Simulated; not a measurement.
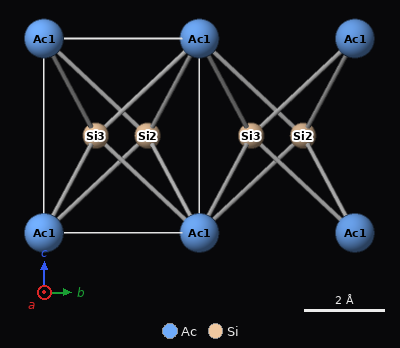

This is the input geometry for a relaxation of crystalline AcSi2 (built on the AlB2 type) (coarse preliminary run). Style: ball-and-stick. Shown: the cell of the calculation, repeated 1 × 2 × 1 with one cell outlined, along the a axis.

These are results of an electronic-structure code, DFT PBE, scalar-relativistic, plane waves, PAW, not measurements.

Input
```yaml
crystal:
  lattice:
    - [4.5410554766, 0.0, 0.0]
    - [-2.2705277383, 3.9326694027, 0.0]
    - [0.0, 0.0, 4.9168825969]
  atoms:
    - { symbol: Ac, position: [0.0, 0.0, 0.0] }
    - { symbol: Si, position: [0.3333333333, 0.6666666667, 0.5] }
    - { symbol: Si, position: [0.6666666667, 0.3333333333, 0.5] }
basis:
  ecutwfc: 600
  ecutrho_ratio: 5
kpoints:
  mp_grid: { grid: [6, 6, 4] }
hamiltonian:
  xc: pbe
scf:
  occupations: { method: gaussian, width: 0.05 }
output:
  forces: true
  stress: true
  eigenvalues: true
relax:
  f_tol: 0.04
  max_steps: 40
  cell: { stress_tol: 0.4, fix: [volume] }
```

Command:
```bash
dft run input.yaml --threads 2 --pin off --max-ram 3072MiB --backend cpu --events-out ev --progress --plain --runs-dir out
```

Q: Where does the relaxation end?

A: The energy falls by 1.8 meV per cell of the calculation in 1 accepted move (2 points after the start). All forces vanish by symmetry, so only the cell relaxes. Pressure: −9.63 GPa at the start and −9.62 GPa at the end. At 1 point the geometry stayed and the basis and grid were re-selected for the new cell (energy shift of less than 0.05 meV per cell of the calculation at most each time). No atom moves by more than 0.005 Å relative to the cell. The drawn cell changes at constant volume: a = b 4.541 → 4.558 Å (+0.4 %), c 4.917 → 4.880 Å (−0.7 %). Some distances before and after: Ac1–Si2 3.594 → 3.589 Å. The space group stays P6/mmm (No. 191). Cost: 5.2 s on 2 threads of Arm Neoverse V2 (shared host), peak memory 0.54 GiB.

Final geometry:

```xyz
3
Lattice="4.5580 0.0000 0.0000 -2.2790 3.9474 0.0000 0.0000 0.0000 4.8803" Properties=species:S:1:pos:R:3 pbc="T T T"
Ac    0.0000    0.0000    0.0000
Si    0.0000    2.6316    2.4402
Si    2.2790    1.3158    2.4402
```
